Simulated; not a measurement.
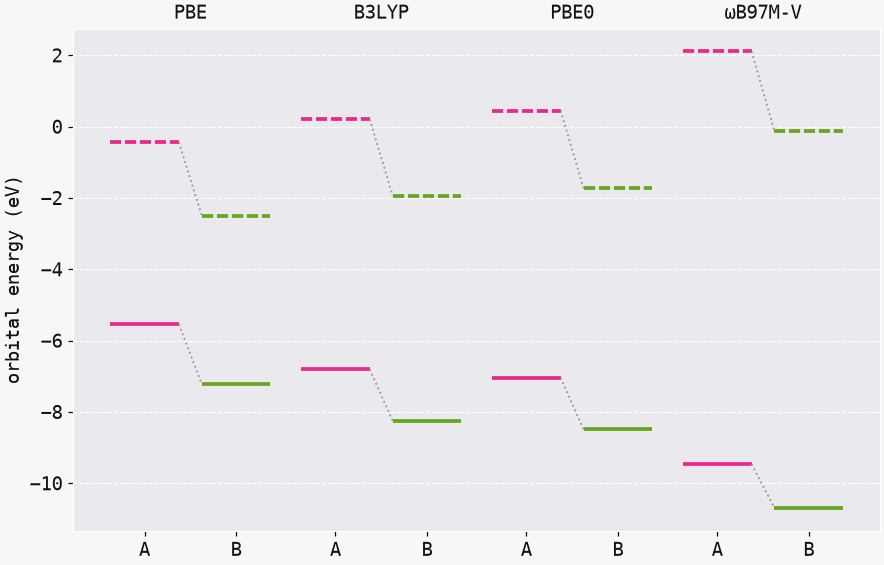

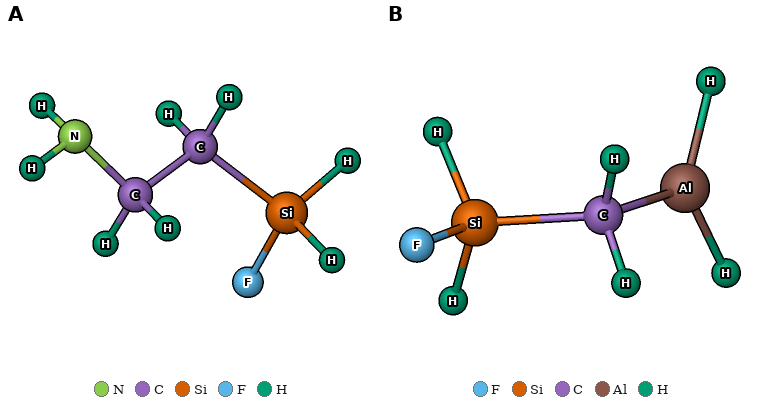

One change: A, C₂H₈FNSi (SMILES NCC[SiH2]F), becomes B, CH₆AlFSi (SMILES F[SiH2][CH2][AlH2]). CH₄N (bound through C) on C is replaced by AlH₂. HOMO (solid) and LUMO (dashed) computed in def2-TZVPP at PBE0-D4/def2-TZVP geometries, both minima by their frequencies, gas phase. Empty levels above zero depend strongly on the basis.

### What does the change do to HOMO and LUMO?

PBE: the HOMO falls by 1.68 eV, the LUMO falls by 2.06 eV, and the separation goes from 5.10 to 4.72 eV. B3LYP: the HOMO falls by 1.45 eV, the LUMO falls by 2.14 eV, and the separation goes from 7.01 to 6.32 eV. PBE0: the HOMO falls by 1.45 eV, the LUMO falls by 2.17 eV, and the separation goes from 7.49 to 6.77 eV. ωB97M-V: the HOMO falls by 1.23 eV, the LUMO falls by 2.23 eV, and the separation goes from 11.57 to 10.57 eV.

### Do the functionals agree on the effect?

They agree on the direction for both levels; the HOMO shift lies between −1.68 and −1.23 eV and the LUMO shift between −2.23 and −2.06 eV, while the separations themselves differ by up to 6.5 eV between functionals.

Note: one conformer of each flexible molecule.
